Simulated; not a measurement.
## Geometry relaxation, with input and output: CH$_{5}$FGe

- system: CH$_{5}$FGe, SMILES [CH3][GeH2][F]
- method: HF/LANL2DZ, RHF, core potentials LANL2DZ

Figures and captions count atoms from 1; the log counts them from 0 in places.

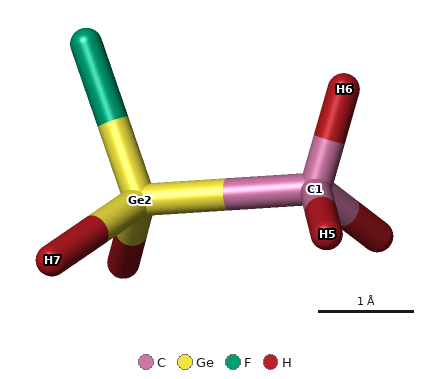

Figure 1. The starting structure (stick view, seen at a tilt; atoms are numbered from 1 in the order of the input). Sticks mark near contacts.

## The input
```yaml
crystal:
  periodic: [false, false, false]
  atoms:
    - {symbol: C, position_ang: [-0.598200, 0.789100, -0.332100]}
    - {symbol: Ge, position_ang: [0.468300, -0.734500, 0.207400]}
    - {symbol: F, position_ang: [1.437000, -0.203900, 1.562200]}
    - {symbol: H, position_ang: [-1.661219, 0.552669, -0.254633]}
    - {symbol: H, position_ang: [-0.371260, 1.054669, -1.364941]}
    - {symbol: H, position_ang: [-0.379788, 1.642313, 0.310581]}
    - {symbol: H, position_ang: [1.473200, -1.188800, -0.864100]}
    - {symbol: H, position_ang: [-0.368100, -1.911600, 0.735600]}
basis:
  gaussian: {orbitals: LANL2DZ.json}
hamiltonian: {xc: hf}
relax: {}
```

Machine: 1 thread of AMD EPYC (Zen 5), 128 GiB of memory available, shared host.

Launch command:
```bash
dft run in.yaml --threads 1 --pin off --max-ram 2610MiB --events-out events.jsonl --progress --plain --runs-dir runs
```

## The program's output
```
The last accepted step is kept in runs//last_step.txt (removed where the run ends without a failure and the disk answers)
Functional definition: HF
  name "HF"
  exchange = exact_x
  correlation = 0
468 factors; integrals over basis functions are off by at most 3.2e-4 eV
mean field evaluation 1: about -3913.0965 eV, gradient 3.0e1 eV
mean field evaluation 2: about -3913.0977 eV, gradient 3.0e1 eV
mean field evaluation 4: about -3915.0879 eV, gradient 2.0e0 eV
mean field evaluation 8: about -3915.1032 eV, gradient 1.4e-4 eV
mean field -3915.10320086 eV, -143.8773888793 hartree, gradient 1.5e-5 eV, S^2 0.000000; 0 other end points of the search recorded, 0 dependent functions left out
the calculation of the forces begins
reference -3915.10320086 eV, -143.8773888793 hartree; 12, 12 occupied and 24, 24 virtual orbitals, 468 factors
relax step   1: F+E_penalty+E_count = -3915.10320086 eV  Δ(F+E_penalty+E_count) = +0.000e0 eV  max|allowed force component| = 4.402e-1 eV/Å  Δτ_max = 0.0000 Å  (25 SCF iters, accepted)
these checks for a lower state are left out or cut short: starts, cluster_reference, orbital_swaps, neighbouring_geometries, increment
468 factors; integrals over basis functions are off by at most 3.3e-4 eV
mean field evaluation 16: about -3915.1158 eV, gradient 2.4e-4 eV
mean field -3915.11578562 eV, -143.8778513608 hartree, gradient 1.3e-5 eV, S^2 0.000000; 0 other end points of the search recorded, 0 dependent functions left out
[... from here on the field's lines of each further geometry are left out, up to the last ...]
relax step   2: F+E_penalty+E_count = -3915.11578562 eV  Δ(F+E_penalty+E_count) = -1.258e-2 eV  max|allowed force component| = 2.527e-1 eV/Å  Δτ_max = 0.0326 Å  (24 SCF iters, accepted)
relax step   3: F+E_penalty+E_count = -3915.11831935 eV  Δ(F+E_penalty+E_count) = -2.534e-3 eV  max|allowed force component| = 9.285e-2 eV/Å  Δτ_max = 0.0108 Å  (24 SCF iters, accepted)
relax step   4: F+E_penalty+E_count = -3915.11867267 eV  Δ(F+E_penalty+E_count) = -3.533e-4 eV  max|allowed force component| = 1.281e-2 eV/Å  Δτ_max = 0.0044 Å  (25 SCF iters, accepted)
relax step   5: F+E_penalty+E_count = -3915.11869888 eV  Δ(F+E_penalty+E_count) = -2.621e-5 eV  max|allowed force component| = 2.160e-3 eV/Å  Δτ_max = 0.0062 Å  (25 SCF iters, accepted)
relax step   6: F+E_penalty+E_count = -3915.11881639 eV  Δ(F+E_penalty+E_count) = -1.175e-4 eV  max|allowed force component| = 3.441e-2 eV/Å  Δτ_max = 0.0300 Å  (24 SCF iters, accepted)
relax step   7: F+E_penalty+E_count = -3915.11912795 eV  Δ(F+E_penalty+E_count) = -3.116e-4 eV  max|allowed force component| = 5.001e-2 eV/Å  Δτ_max = 0.0392 Å  (24 SCF iters, accepted)
relax step   8: F+E_penalty+E_count = -3915.08659691 eV  Δ(F+E_penalty+E_count) = +3.253e-2 eV  max|allowed force component| = 8.148e-1 eV/Å  Δτ_max = 0.1997 Å  (30 SCF iters, rejected (line search))
relax step   9: F+E_penalty+E_count = -3915.12372363 eV  Δ(F+E_penalty+E_count) = -4.596e-3 eV  max|allowed force component| = 5.287e-2 eV/Å  Δτ_max = 0.0999 Å  (23 SCF iters, accepted)
relax step  10: F+E_penalty+E_count = -3915.12690842 eV  Δ(F+E_penalty+E_count) = -3.185e-3 eV  max|allowed force component| = 1.229e-1 eV/Å  Δτ_max = 0.0632 Å  (23 SCF iters, accepted)
relax step  11: F+E_penalty+E_count = -3915.12609396 eV  Δ(F+E_penalty+E_count) = +8.145e-4 eV  max|allowed force component| = 4.435e-1 eV/Å  Δτ_max = 0.1463 Å  (24 SCF iters, rejected (line search))
relax step  12: F+E_penalty+E_count = -3915.13201035 eV  Δ(F+E_penalty+E_count) = -5.102e-3 eV  max|allowed force component| = 9.163e-2 eV/Å  Δτ_max = 0.0732 Å  (23 SCF iters, accepted)
relax step  13: F+E_penalty+E_count = -3915.13805005 eV  Δ(F+E_penalty+E_count) = -6.040e-3 eV  max|allowed force component| = 9.045e-2 eV/Å  Δτ_max = 0.0731 Å  (23 SCF iters, accepted)
relax step  14: F+E_penalty+E_count = -3915.14307269 eV  Δ(F+E_penalty+E_count) = -5.023e-3 eV  max|allowed force component| = 2.754e-1 eV/Å  Δτ_max = 0.1097 Å  (23 SCF iters, accepted)
relax step  15: F+E_penalty+E_count = -3915.14896425 eV  Δ(F+E_penalty+E_count) = -5.892e-3 eV  max|allowed force component| = 2.003e-1 eV/Å  Δτ_max = 0.0626 Å  (24 SCF iters, accepted)
relax step  16: F+E_penalty+E_count = -3915.14943336 eV  Δ(F+E_penalty+E_count) = -4.691e-4 eV  max|allowed force component| = 2.663e-1 eV/Å  Δτ_max = 0.1200 Å  (23 SCF iters, accepted)
relax step  17: F+E_penalty+E_count = -3915.15627549 eV  Δ(F+E_penalty+E_count) = -6.842e-3 eV  max|allowed force component| = 1.399e-2 eV/Å  Δτ_max = 0.0373 Å  (24 SCF iters, accepted)
relax step  18: F+E_penalty+E_count = -3915.15645361 eV  Δ(F+E_penalty+E_count) = -1.781e-4 eV  max|allowed force component| = 2.365e-3 eV/Å  Δτ_max = 0.0169 Å  (25 SCF iters, accepted)
the calculation of the forces begins
reference -3915.15651780 eV, -143.8793482408 hartree; 12, 12 occupied and 24, 24 virtual orbitals, 468 factors
relax step  19: F+E_penalty+E_count = -3915.15651780 eV  Δ(F+E_penalty+E_count) = -6.419e-5 eV  max|allowed force component| = 7.614e-3 eV/Å  Δτ_max = 0.0195 Å  (25 SCF iters, accepted)
```

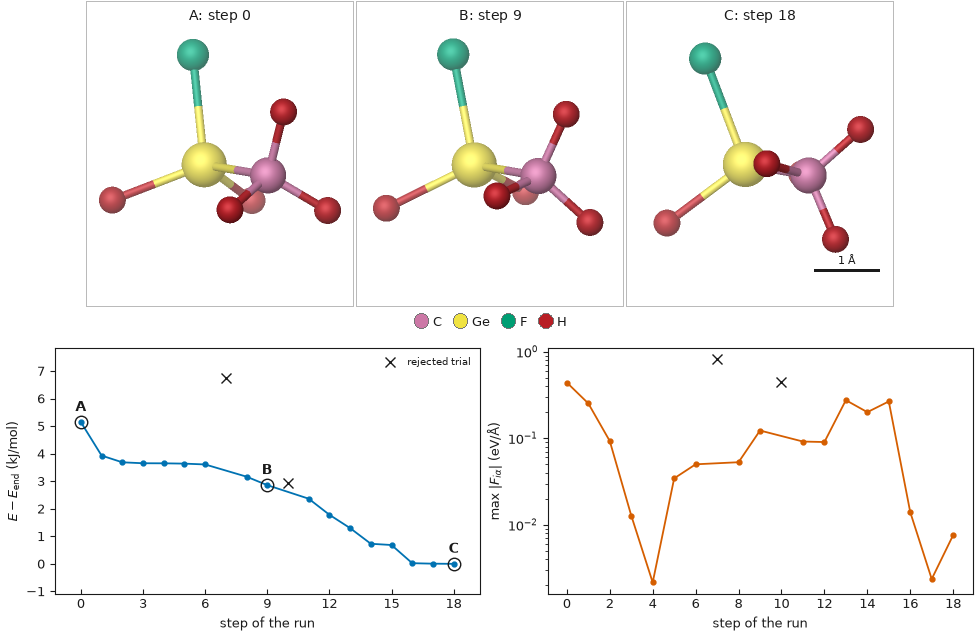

Figure 2. Frames of the relaxation (ball-and-stick view, seen at a tilt) above the curves, on which the letters mark them (the first geometry is step 0 here and step 1 in the log).

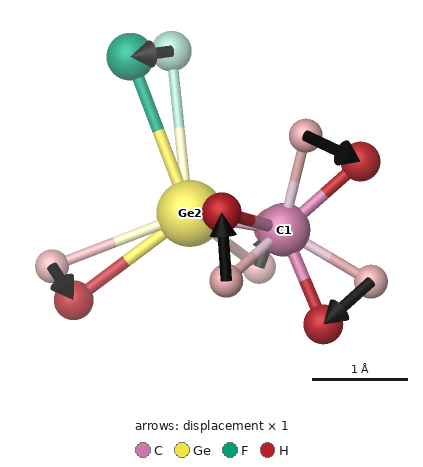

Figure 3. Start (faint) and end (solid) with the displacements as black arrows, at true length (ball-and-stick view, seen at a tilt). The two geometries are laid on each other by the best rigid fit. The largest moves after the best rigid fit, 0.73 Å, are those of H5 and H6. Largest moves by element: H 0.73 Å, F 0.50 Å, Ge 0.03 Å, C 0.01 Å. Among the contacts that change: Ge2–F3 1.748 → 1.766 Å, Ge2–H7 1.538 → 1.528 Å, C1–Ge2 1.936 → 1.945 Å, C1–H4 1.092 → 1.084 Å. Over 18 geometry steps the energy falls by 5.14 kJ/mol. Largest force component: 0.44 eV/Å at the start, 0.0076 eV/Å at the end. The line search rejected the trial steps at points 7, 10 (counted from 0) and went back. (Atoms are counted from 1 in the order of the input.)

```
468 factors; integrals over basis functions are off by at most 2.9e-4 eV
mean field -3915.15651780 eV, -143.8793482408 hartree, gradient 1.2e-5 eV, S^2 0.000000; 1 other end points of the search recorded, 0 dependent functions left out
the calculation of the forces begins
reference -3915.15651780 eV, -143.8793482408 hartree; 12, 12 occupied and 24, 24 virtual orbitals, 468 factors
Total energy: -3915.15651780 eV, -143.8793482408 hartree
Atom 0 at    -0.608660     0.785104    -0.327145 Å, force     0.000586    -0.000258     0.000791 eV/Å
Atom 1 at     0.457021    -0.744011     0.229355 Å, force    -0.003825    -0.002766    -0.002089 eV/Å
Atom 2 at     1.791308    -0.102734     1.192114 Å, force     0.000728     0.000834     0.000035 eV/Å
Atom 3 at    -1.454110     0.466933    -0.927015 Å, force     0.006683     0.003505     0.004550 eV/Å
Atom 4 at    -0.008425     1.469189    -0.914619 Å, force    -0.005926    -0.003132     0.003691 eV/Å
Atom 5 at    -0.982700     1.318443     0.538332 Å, force     0.001373    -0.001594    -0.007614 eV/Å
Atom 6 at     1.103156    -1.488328    -0.938470 Å, force     0.000482     0.002173    -0.000056 eV/Å
Atom 7 at    -0.297658    -1.704646     1.147456 Å, force    -0.000102     0.001238     0.000692 eV/Å
Dipole moment:    -0.582457    -0.121272    -0.403881 e Å
```

## Trajectory as extended XYZ (Å, eV, eV/Å), 19 frames, from step=1 to step=19
```
8
Properties=species:S:1:pos:R:3:forces:R:3 step=1 energy=-3915.10320
C    -0.5982    0.7891   -0.3321   -0.3056   0.1768  -0.2129
Ge    0.4683   -0.7345    0.2074   -0.0305  -0.4402  -0.2129
F     1.4370   -0.2039    1.5622    0.2877   0.1227   0.3851
H    -1.6612    0.5527   -0.2546    0.2829   0.1862  -0.0615
H    -0.3713    1.0547   -1.3649   -0.1474   0.0566   0.2662
H    -0.3798    1.6423    0.3106   -0.0569  -0.2098  -0.1781
H     1.4732   -1.1888   -0.8641   -0.1293   0.0111   0.1053
H    -0.3681   -1.9116    0.7356    0.0991   0.0965  -0.0912
8
Properties=species:S:1:pos:R:3:forces:R:3 step=2 energy=-3915.11579
C    -0.6052    0.7865   -0.3429   -0.0962   0.1385  -0.0207
Ge    0.4762   -0.7354    0.2177   -0.1142  -0.2188  -0.2527
F     1.4554   -0.2119    1.5799    0.0873   0.0940   0.1465
H    -1.6670    0.5759   -0.2668    0.0881  -0.0305   0.0226
H    -0.3937    1.0782   -1.3663    0.0360  -0.0576   0.0727
H    -0.3824    1.6299    0.3012   -0.0091   0.0044  -0.0117
H     1.4655   -1.2050   -0.8501    0.0162   0.0355   0.0124
H    -0.3488   -1.9183    0.7274   -0.0081   0.0346   0.0309
8
Properties=species:S:1:pos:R:3:forces:R:3 step=3 energy=-3915.11832
C    -0.6041    0.7870   -0.3405   -0.0450   0.0522  -0.0250
Ge    0.4743   -0.7417    0.2113   -0.0640  -0.0452  -0.0929
F     1.4492   -0.2036    1.5769    0.0546   0.0257   0.0728
H    -1.6634    0.5733   -0.2634    0.0183  -0.0154   0.0079
H    -0.3898    1.0749   -1.3627    0.0131  -0.0156   0.0122
H    -0.3815    1.6306    0.3027    0.0120  -0.0136   0.0063
H     1.4691   -1.2029   -0.8541    0.0055   0.0060   0.0101
H    -0.3539   -1.9175    0.7298    0.0055   0.0060   0.0086
8
Properties=species:S:1:pos:R:3:forces:R:3 step=4 energy=-3915.11867
C    -0.6052    0.7876   -0.3414   -0.0103   0.0128  -0.0055
Ge    0.4721   -0.7425    0.2086    0.0078  -0.0060   0.0052
F     1.4493   -0.2012    1.5771   -0.0043  -0.0058  -0.0079
H    -1.6638    0.5728   -0.2637    0.0008  -0.0010   0.0022
H    -0.3889    1.0754   -1.3627    0.0028  -0.0001   0.0013
H    -0.3792    1.6275    0.3049   -0.0011   0.0004  -0.0009
H     1.4698   -1.2025   -0.8540    0.0026  -0.0002   0.0025
H    -0.3543   -1.9172    0.7313    0.0017  -0.0001   0.0031
8
Properties=species:S:1:pos:R:3:forces:R:3 step=5 energy=-3915.11870
C    -0.6056    0.7881   -0.3416   -0.0013  -0.0001  -0.0012
Ge    0.4719   -0.7427    0.2085    0.0022  -0.0016   0.0007
F     1.4526   -0.2010    1.5740    0.0009   0.0003   0.0002
H    -1.6640    0.5710   -0.2692   -0.0019  -0.0009  -0.0005
H    -0.3847    1.0795   -1.3608    0.0011   0.0008  -0.0008
H    -0.3842    1.6264    0.3084    0.0005   0.0006   0.0016
H     1.4677   -1.2053   -0.8547   -0.0006   0.0003  -0.0003
H    -0.3538   -1.9159    0.7355   -0.0010   0.0007   0.0003
8
Properties=species:S:1:pos:R:3:forces:R:3 step=6 energy=-3915.11882
C    -0.6071    0.7898   -0.3421    0.0276  -0.0344   0.0143
Ge    0.4716   -0.7433    0.2088   -0.0210   0.0162  -0.0149
F     1.4687   -0.1988    1.5598    0.0144   0.0174   0.0198
H    -1.6649    0.5614   -0.2962    0.0063   0.0049  -0.0123
H    -0.3641    1.0982   -1.3515   -0.0102   0.0010   0.0094
H    -0.4076    1.6196    0.3260   -0.0011  -0.0094  -0.0027
H     1.4565   -1.2182   -0.8594   -0.0114   0.0000  -0.0055
H    -0.3532   -1.9088    0.7547   -0.0046   0.0044  -0.0082
8
Properties=species:S:1:pos:R:3:forces:R:3 step=7 energy=-3915.11913
C    -0.6085    0.7914   -0.3426    0.0437  -0.0454   0.0246
Ge    0.4710   -0.7439    0.2092   -0.0397   0.0309  -0.0243
F     1.4894   -0.1943    1.5415    0.0226   0.0300   0.0298
H    -1.6652    0.5490   -0.3316    0.0441   0.0209  -0.0254
H    -0.3373    1.1225   -1.3387   -0.0319  -0.0071   0.0500
H    -0.4378    1.6099    0.3490   -0.0102  -0.0433  -0.0309
H     1.4409   -1.2350   -0.8658   -0.0235   0.0013  -0.0072
H    -0.3525   -1.8995    0.7791   -0.0052   0.0126  -0.0166
8
Properties=species:S:1:pos:R:3:forces:R:3 step=8 energy=-3915.08660 accepted=F
C    -0.6142    0.7973   -0.3440   -0.1530   0.3395  -0.0360
Ge    0.4682   -0.7471    0.2121   -0.0215   0.0316   0.0374
F     1.5943   -0.1675    1.4485   -0.0635   0.0107  -0.0717
H    -1.6644    0.4868   -0.5134    0.8148   0.3465   0.0480
H    -0.2016    1.2457   -1.2705   -0.4494  -0.2996   0.7714
H    -0.5911    1.5569    0.4655   -0.0696  -0.5966  -0.7217
H     1.3586   -1.3207   -0.8995   -0.1226   0.0433   0.0697
H    -0.3499   -1.8513    0.9013    0.0649   0.1246  -0.0971
8
Properties=species:S:1:pos:R:3:forces:R:3 step=9 energy=-3915.12372
C    -0.6060    0.7877   -0.3399   -0.0274   0.0322  -0.0126
Ge    0.4698   -0.7438    0.2119    0.0062   0.0148   0.0144
F     1.5394   -0.1694    1.4963   -0.0146  -0.0103  -0.0313
H    -1.6538    0.5209   -0.4255    0.0529   0.0062  -0.0038
H    -0.2739    1.1805   -1.2940   -0.0025  -0.0088   0.0483
H    -0.5130    1.5728    0.4032   -0.0131  -0.0423  -0.0264
H     1.3912   -1.2767   -0.8850   -0.0050  -0.0015   0.0016
H    -0.3537   -1.8720    0.8331    0.0035   0.0096   0.0098
8
Properties=species:S:1:pos:R:3:forces:R:3 step=10 energy=-3915.12691
C    -0.6074    0.7890   -0.3400   -0.0240   0.0485  -0.0120
Ge    0.4674   -0.7446    0.2116    0.0081   0.0112   0.0236
F     1.5696   -0.1611    1.4635   -0.0065   0.0046  -0.0201
H    -1.6464    0.5054   -0.4837    0.1172   0.0420  -0.0071
H    -0.2342    1.2189   -1.2652   -0.0505  -0.0348   0.1229
H    -0.5628    1.5503    0.4349   -0.0221  -0.0951  -0.0950
H     1.3647   -1.3026   -0.8936   -0.0276  -0.0011  -0.0001
H    -0.3510   -1.8552    0.8726    0.0054   0.0247  -0.0121
8
Properties=species:S:1:pos:R:3:forces:R:3 step=11 energy=-3915.12609 accepted=F
C    -0.6083    0.7883   -0.3389   -0.1256   0.2641  -0.0399
Ge    0.4656   -0.7448    0.2149    0.0574  -0.0036   0.0715
F     1.6418   -0.1353    1.3919   -0.0943  -0.0469  -0.1108
H    -1.6203    0.4707   -0.6188    0.4435   0.1970   0.0847
H    -0.1459    1.3028   -1.1902   -0.2673  -0.1952   0.4170
H    -0.6787    1.4911    0.5018   -0.0195  -0.2968  -0.4387
H     1.2944   -1.3607   -0.9167   -0.0512   0.0156   0.0544
H    -0.3486   -1.8121    0.9559    0.0571   0.0658  -0.0382
8
Properties=species:S:1:pos:R:3:forces:R:3 step=12 energy=-3915.13201
C    -0.6055    0.7854   -0.3376    0.0143   0.0123   0.0156
Ge    0.4705   -0.7400    0.2187   -0.0773  -0.0117  -0.0916
F     1.6059   -0.1453    1.4298    0.0397   0.0098   0.0220
H    -1.6258    0.4842   -0.5498    0.0524   0.0261  -0.0067
H    -0.1907    1.2530   -1.2227   -0.0271   0.0211   0.0470
H    -0.6200    1.5153    0.4643   -0.0415   0.0021  -0.0450
H     1.3185   -1.3269   -0.9064    0.0449  -0.0208  -0.0104
H    -0.3530   -1.8258    0.9039   -0.0054  -0.0388   0.0691
8
Properties=species:S:1:pos:R:3:forces:R:3 step=13 energy=-3915.13805
C    -0.6057    0.7885   -0.3364   -0.0683   0.0318  -0.0274
Ge    0.4626   -0.7444    0.2134    0.0347  -0.0082   0.0228
F     1.6341   -0.1394    1.3864    0.0411   0.0264   0.0243
H    -1.6082    0.4771   -0.6164    0.0904   0.0559   0.0016
H    -0.1541    1.2999   -1.1803   -0.0386  -0.0272   0.0886
H    -0.6812    1.4899    0.4897   -0.0081  -0.0770  -0.0807
H     1.2943   -1.3600   -0.9110   -0.0304  -0.0077  -0.0212
H    -0.3418   -1.8116    0.9547   -0.0209   0.0061  -0.0080
8
Properties=species:S:1:pos:R:3:forces:R:3 step=14 energy=-3915.14307
C    -0.6054    0.7850   -0.3343   -0.1445   0.1897  -0.0446
Ge    0.4647   -0.7431    0.2202    0.0356  -0.0296   0.0034
F     1.6900   -0.1217    1.3340   -0.0433  -0.0278  -0.0539
H    -1.5756    0.4603   -0.7172    0.2754   0.1119   0.0907
H    -0.0977    1.3571   -1.1114   -0.1455  -0.1207   0.2177
H    -0.7719    1.4386    0.5240    0.0122  -0.1564  -0.2559
H     1.2355   -1.4001   -0.9274   -0.0235   0.0100   0.0434
H    -0.3395   -1.7761    1.0122    0.0336   0.0228  -0.0008
8
Properties=species:S:1:pos:R:3:forces:R:3 step=15 energy=-3915.14896
C    -0.6060    0.7857   -0.3330   -0.1118   0.1342  -0.0242
Ge    0.4629   -0.7430    0.2222    0.0066  -0.0219  -0.0314
F     1.7157   -0.1158    1.2974   -0.0002  -0.0007  -0.0101
H    -1.5488    0.4597   -0.7729    0.2003   0.0802   0.0790
H    -0.0725    1.3898   -1.0644   -0.1066  -0.0993   0.1535
H    -0.8258    1.4084    0.5335    0.0206  -0.1105  -0.1960
H     1.2025   -1.4264   -0.9285   -0.0099   0.0110   0.0110
H    -0.3281   -1.7584    1.0457    0.0010   0.0071   0.0182
8
Properties=species:S:1:pos:R:3:forces:R:3 step=16 energy=-3915.14943
C    -0.6103    0.7918   -0.3183    0.1513  -0.1681  -0.1190
Ge    0.4599   -0.7454    0.2160   -0.0510   0.1072   0.2663
F     1.7620   -0.1099    1.2265    0.0424  -0.0183  -0.0143
H    -1.4785    0.4463   -0.8635   -0.1185   0.0860  -0.0724
H    -0.0249    1.4334   -0.9636   -0.0476   0.0834  -0.0333
H    -0.9397    1.3703    0.5354    0.0414  -0.0828   0.0397
H     1.1455   -1.4699   -0.9409   -0.0364   0.0274  -0.0299
H    -0.3141   -1.7166    1.1084    0.0185  -0.0348  -0.0372
8
Properties=species:S:1:pos:R:3:forces:R:3 step=17 energy=-3915.15627
C    -0.6075    0.7847   -0.3275   -0.0113   0.0140  -0.0082
Ge    0.4582   -0.7436    0.2279    0.0099  -0.0099   0.0083
F     1.7774   -0.1056    1.2140   -0.0045  -0.0030  -0.0072
H    -1.4727    0.4632   -0.8962   -0.0001  -0.0013  -0.0037
H    -0.0206    1.4532   -0.9450    0.0060   0.0010  -0.0002
H    -0.9524    1.3379    0.5374   -0.0007  -0.0053   0.0063
H     1.1224   -1.4748   -0.9382   -0.0018   0.0024   0.0034
H    -0.3048   -1.7152    1.1275    0.0023   0.0022   0.0013
8
Properties=species:S:1:pos:R:3:forces:R:3 step=18 energy=-3915.15645
C    -0.6081    0.7850   -0.3274   -0.0010  -0.0004   0.0005
Ge    0.4574   -0.7439    0.2287    0.0011  -0.0017  -0.0010
F     1.7835   -0.1040    1.2036    0.0019   0.0000   0.0002
H    -1.4641    0.4647   -0.9106   -0.0003   0.0024  -0.0021
H    -0.0145    1.4605   -0.9309    0.0001   0.0011   0.0006
H    -0.9662    1.3286    0.5382   -0.0021  -0.0002  -0.0001
H     1.1134   -1.4806   -0.9384    0.0000  -0.0011   0.0000
H    -0.3016   -1.7103    1.1369    0.0002  -0.0002   0.0021
8
Properties=species:S:1:pos:R:3:forces:R:3 step=19 energy=-3915.15652
C    -0.6087    0.7851   -0.3271    0.0006  -0.0003   0.0008
Ge    0.4570   -0.7440    0.2294   -0.0038  -0.0028  -0.0021
F     1.7913   -0.1027    1.1921    0.0007   0.0008   0.0000
H    -1.4541    0.4669   -0.9270    0.0067   0.0035   0.0046
H    -0.0084    1.4692   -0.9146   -0.0059  -0.0031   0.0037
H    -0.9827    1.3184    0.5383    0.0014  -0.0016  -0.0076
H     1.1032   -1.4883   -0.9385    0.0005   0.0022  -0.0001
H    -0.2977   -1.7046    1.1475   -0.0001   0.0012   0.0007
```

## Summary

```csv
quantity,value
outcome,converged
total energy,−143.879348 hartree
basis functions,36
largest force,0.009 eV/Å
SCF solution under orbital rotations,stable
dipole moment,3.45 D
wall time,5.4 s
peak memory,0.13 GiB
```
